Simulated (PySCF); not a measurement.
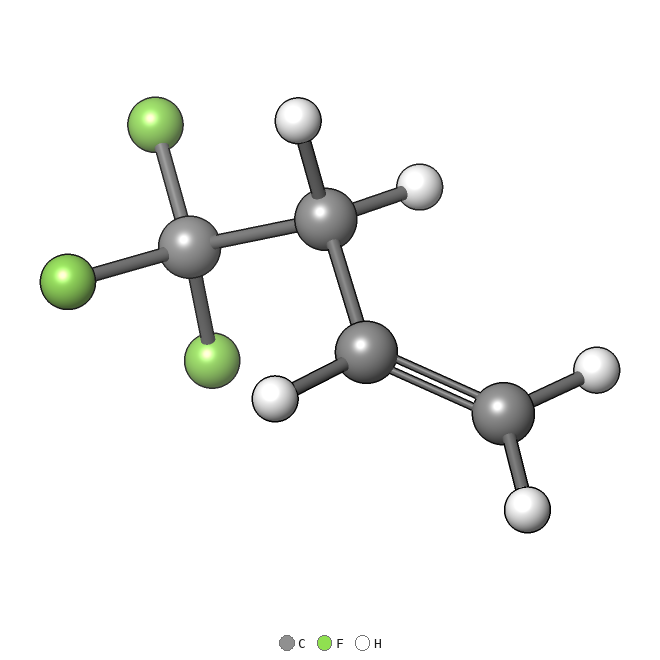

Ball-and-stick drawing of a structure. Multiple sticks mark multiple bonds (one Kekulé form).

The computed structure is the end point of a PBE0-D3(BJ)/def2-SVP optimisation. No frequency run is at hand to confirm it as a minimum.

What is the molecular formula?

Answer. C₄H₅F₃, 12 atoms: 4 carbon, 5 hydrogen and 3 fluorine.

Count the bonded pairs by element.

Answer. 5 C–H, 3 C–C, 3 C–F.

Name some functional groups or characteristic bonds that it holds.

Answer. Among them: alkene, C–F bond.

Give the symmetry (Schoenflies symbol).

Answer. C1.

Cost: the PBE0-D3(BJ)/def2-SVP geometry optimisation behind this (12 atoms in its input) took 36 s on one thread (processor not recorded).
